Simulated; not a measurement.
SiH₂F₃: several calculations on one system

**1. Relaxation**

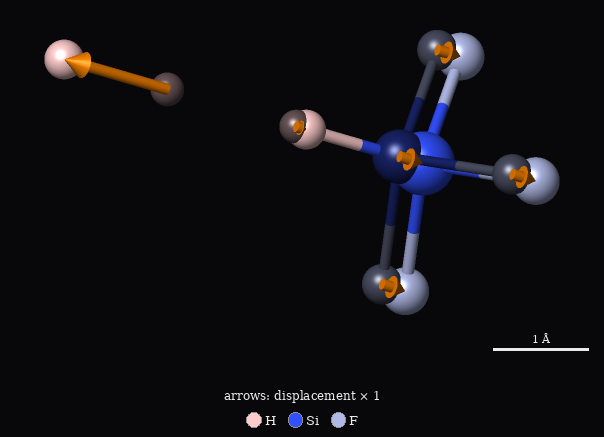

This is a relaxation of SiH2F3 (multiplicity 2) (started from a transition state, displaced along its imaginary mode). The starting structure is drawn faded, the final one solid; orange arrows show the displacements, at their true length. The two geometries are superimposed by the best rigid fit.

The picture is a ball-and-stick view, seen at a tilt.

These are results of UKS PBE0-D4/def2-TZVP, not measurements.

Input
```yaml
crystal:
  periodic: [false, false, false]
  atoms:
    - {symbol: H, position_ang: [-0.744757, -0.269947, 0.364449]}
    - {symbol: H, position_ang: [-2.121451, -0.770478, 1.041685]}
    - {symbol: Si, position_ang: [0.360717, 0.130957, -0.177002]}
    - {symbol: F, position_ang: [1.132584, 1.100414, 0.786773]}
    - {symbol: F, position_ang: [0.076212, 0.896942, -1.517728]}
    - {symbol: F, position_ang: [1.296595, -1.087887, -0.498177]}
basis:
  gaussian: {orbitals: def2-TZVP}
magnetization: {spin_polarized: true, initial_magnetization: 1}
hamiltonian: {xc: pbe0, dispersion: d4}
relax: {f_tol: 0.005, max_steps: 200}
```

> Which element moves most?

Hydrogen: up to 1.29 Å, against 0.29 Å for silicon.

> What did the optimiser do to the structure, and how much energy did it gain?

After 11 geometry steps the energy has fallen by 12.3 kcal/mol. The largest force component goes from 4.3 to 0.0015 eV/Å. The forces were under the threshold at step 7 (counted from 0), but the run went on from there. The atom that moves furthest after the best rigid fit is H2 (1.29 Å). By element the largest moves are H 1.29 Å, Si 0.29 Å, F 0.29 Å. Near-neighbour distances that change, for instance: H1–Si3 1.295 → 1.461 Å. The run took of the order of 2.2 core-minutes on a shared host.

**2. Relaxation**

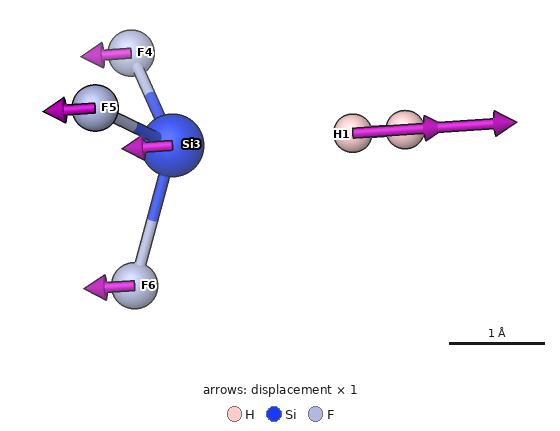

A relaxation of SiH₂F₃ (multiplicity 2) (started from a transition state, displaced along its imaginary mode). The starting structure is drawn; purple arrows show the displacements, at their true length. The two geometries are superimposed by the best rigid fit.

Style: ball-and-stick. Shown at a tilt.

All numbers below come from UKS PBE0-D4/def2-TZVP.

Input file:
```yaml
crystal:
  periodic: [false, false, false]
  atoms:
    - {symbol: H, position_ang: [-1.256117, -0.456295, 0.617007]}
    - {symbol: H, position_ang: [-1.734847, -0.629609, 0.850823]}
    - {symbol: Si, position_ang: [0.390631, 0.141880, -0.191841]}
    - {symbol: F, position_ang: [1.166717, 1.119019, 0.781479]}
    - {symbol: F, position_ang: [0.101365, 0.913413, -1.542684]}
    - {symbol: F, position_ang: [1.332150, -1.088408, -0.514785]}
basis:
  gaussian: {orbitals: def2-TZVP}
magnetization: {spin_polarized: true, initial_magnetization: 1}
hamiltonian: {xc: pbe0, dispersion: d4}
relax: {f_tol: 0.005, max_steps: 200}
```

Question: What did the optimiser do to the structure, and how much energy did it gain?

Answer: The largest move after the best rigid fit is that of H2, 1.21 Å. By element the largest moves are H 1.21 Å, F 0.57 Å, Si 0.55 Å. Near-neighbour distances that change, for instance: H1–Si3 1.930 → 3.501 Å, H1–H2 0.560 → 0.747 Å. The energy falls by 37.5 kcal/mol in 11 accepted moves (12 points after the start). The largest force component goes from 12 to 0.00095 eV/Å. The line search rejected the trial step at point 9 of the run, counted from 0.

**3. Reaction**

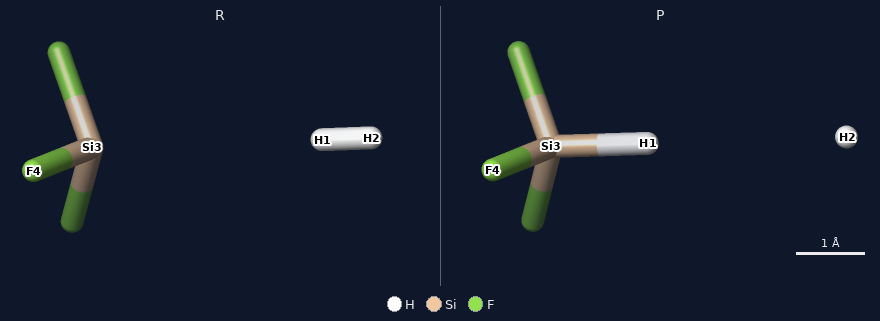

Reactant (R) and product (P) of one elementary step of SiH₂F₃ (multiplicity 2). A stick model, seen at a tilt.

Stationary points at PBE0-D4/def2-TZVP, single-point energies with CCSD(T)/CBS (def2-TZVPP where no basis is named). The energies are electronic, without zero-point or thermal terms, and both ends are the minima reached downhill from the saddle, with any fragments still in contact. CCSD(T)/CBS stands for a frozen-core estimate: MP2 correlation extrapolated from def2-TZVPP and def2-QZVPP, CCSD(T) minus MP2 from the smaller set.

R:
```xyz
6

H    -2.1264   -0.7719    1.0440
H    -2.7596   -1.0049    1.3636
Si    0.8586    0.3136   -0.4276
F     1.6343    1.2870    0.5468
F     0.5890    1.0883   -1.7789
F     1.8039   -0.9121   -0.7479
```

P:
```xyz
6

H    -0.6376   -0.2312    0.3129
H    -3.2235   -1.1705    1.5816
Si    0.6097    0.2214   -0.2992
F     1.3821    1.1927    0.6674
F     0.3230    0.9885   -1.6422
F     1.5462   -1.0009   -0.6205
```

Predict the saddle point between them and the barrier.

Counted by bonded pieces, R holds H₂ + SiF₃ and P holds H + SiHF₃. From R over the saddle to P, a bond forms: H1–Si3 (3.50 → 1.61 → 1.46 Å). A bond breaks: H1–H2 (0.75 → 1.09 → 3.03 Å). The saddle has one imaginary mode, 1154i cm⁻¹. With CCSD(T)/CBS the barrier is 55.2 kJ/mol from R and 40.1 kJ/mol from P, and P lies 15.2 kJ/mol above R.

Saddle geometry:

```xyz
6

H    -1.0004   -0.3631    0.4907
H    -1.9281   -0.7000    0.9463
Si    0.3757    0.1364   -0.1844
F     1.1497    1.1097    0.7841
F     0.0888    0.9052   -1.5302
F     1.3144   -1.0881   -0.5065
```

The saddle point in the same view, with dashed sticks for the bonds that form or break:

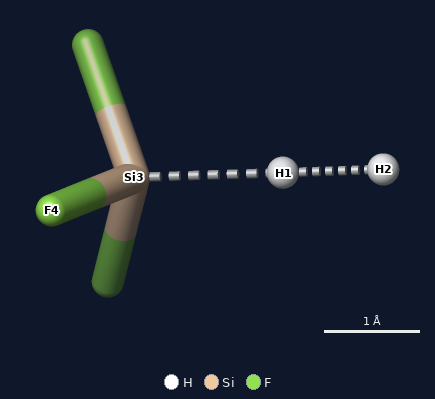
